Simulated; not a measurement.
CFSSi (charge −1, triplet)

Input

```
crystal:
  periodic: [false, false, false]
  atoms:
    - {symbol: C, position_ang: [-0.557333, -1.481131, 1.573114]}
    - {symbol: F, position_ang: [-3.216087, -1.117702, 2.243556]}
    - {symbol: S, position_ang: [0.859006, -1.797136, 0.834714]}
    - {symbol: Si, position_ang: [-1.633274, -0.987417, 2.924709]}
basis:
  gaussian: {orbitals: def2-TZVPD}
hamiltonian: {xc: {name: PBE0}}
magnetization: {spin_polarized: true, initial_magnetization: 2}
total_charge: -1
output: {forces: true, orbitals: {seedname: orbitals}}
```

Run with:

```sh
dft run input.yaml --threads 1 --pin off --max-ram 2610MiB --events-out events.jsonl --progress --plain --runs-dir runs
```

Geometry: B3LYP-D3(BJ)/def2-SVPD.

The calculation used isolated molecule in a Gaussian basis; Kohn-Sham density functional theory, functional PBE0.

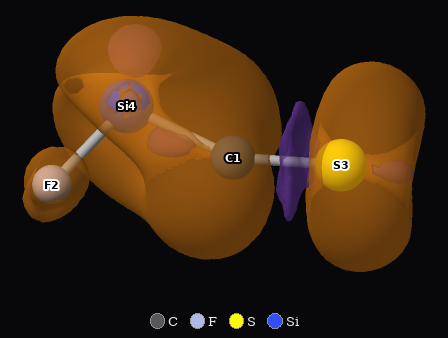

Figure 1. Isosurfaces of the spin density at +0.015 (orange) and −0.015 e/Å³ (purple), seen at a tilt.

Which atoms carry the spin?

Answer. The unpaired spin (2 electrons) lies mostly on C1 (about 0.7), S3 (about 0.6) and Si4 (about 0.6), in electrons by Hirshfeld's partition.

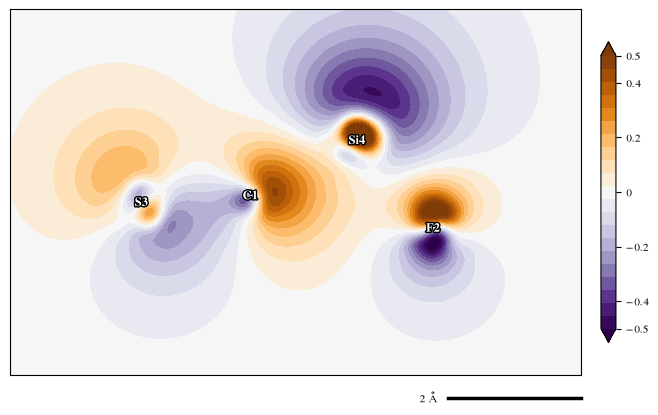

Figure 2. The HOMO (β) on the molecular plane (values in Å⁻³ᐟ²; the overall sign is arbitrary).

Where does this orbital lie, and at what energy?

Answer. Its weight (Hirshfeld) is mainly on Si4 (about 70 %), C1 (about 10 %), S3 (about 10 %) and F2 (about 10 %); it is symmetric in the molecular plane (an in-plane orbital: σ, lone-pair or in-plane π type). Its energy is −2.03 eV.

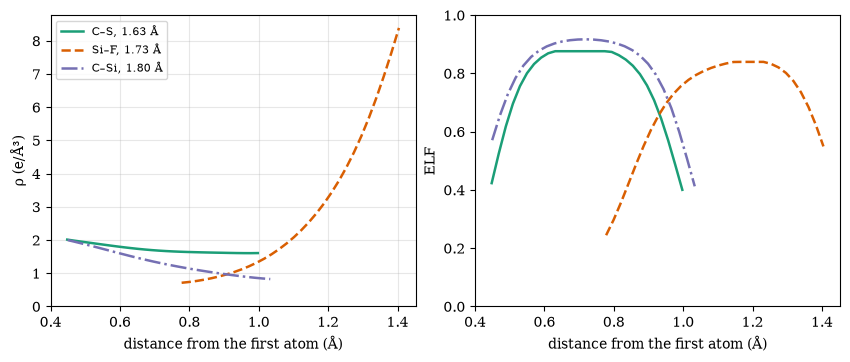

Figure 3. Total electron density and ELF along straight lines between neighbouring atoms. The curves leave out the atomic cores.

What can be read from the curves?

Answer. C–S (1.63 Å): ρ is about 1.6 e/Å³ halfway; the ELF peaks at about 0.90 between the atoms (localised, covalent bonding).
Si–F (1.73 Å): the density is about 0.85 e/Å³ at the midpoint; the ELF peaks at about 0.85 in the valence shell of F, 0.6 Å from its nucleus, and is about 0.50 at the midpoint.
C–Si (1.80 Å): ρ is about 0.98 e/Å³ halfway; the ELF peaks at about 0.90 between the atoms; a shared electron pair.

Run time: the run behind this (4 atoms in its input) took 13 s of wall time on one thread of Arm Neoverse V1. The host was shared, so the time is rough. The program was a development build.
